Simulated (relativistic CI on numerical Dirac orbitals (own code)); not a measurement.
```
atom Tm  Z=69  charge=2  electrons=67
nucleus A=169  rms_radius_fm=5.2256
hamiltonian dirac-coulomb  breit=on  qed=on  c_scale=1
orbitals kli  potential=per-configuration
slater_scale 1
correlation none
mixing on
configurations
  [Xe] 4f13
  [Ar] 3d9 4s2 4p6 4d10 4f14 5s2 5p6
end
absorption M4,5 T=300 lorentz=0.6 gauss=0.4
crystal_field C2v B20=100 B22=20 B40=200 B42=-150 B44=-180 B60=-430 B62=-80 B64=90 B66=-270
```

Multiplet model: relativistic Dirac–Coulomb–Breit theory, one configuration a step, Slater integrals scaled by 1, 300 K, Voigt broadening (Lorentzian 0.6 eV, Gaussian 0.4 eV full widths), computed with a radial Dirac CI code.

The M₄,₅ X-ray absorption spectrum that results:

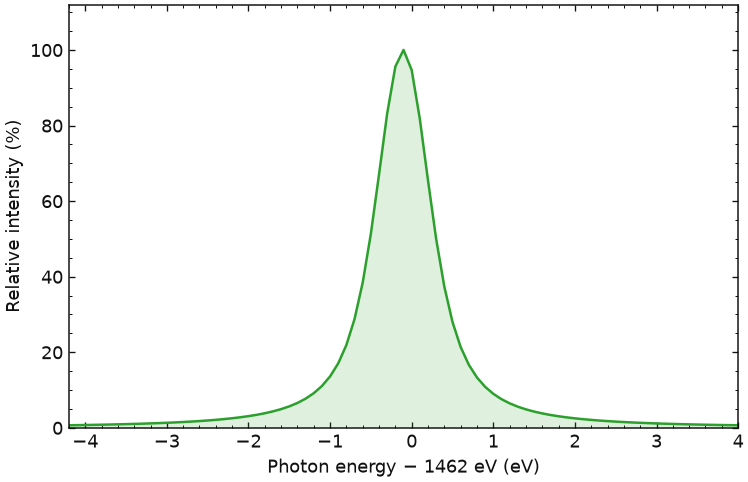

The main maxima lie at 1461.9 eV (100), heights in % of the largest; the centroid is at 1461.9 eV. The lower edge holds 1.00 of the intensity (branching ratio, edges parted at 1484 eV), and the core spin-orbit splitting of the orbitals is 46.0 eV. The ground state has S = 0.50.

Known limits: free-ion energies, so absolute edge positions are off by a few eV from solids.
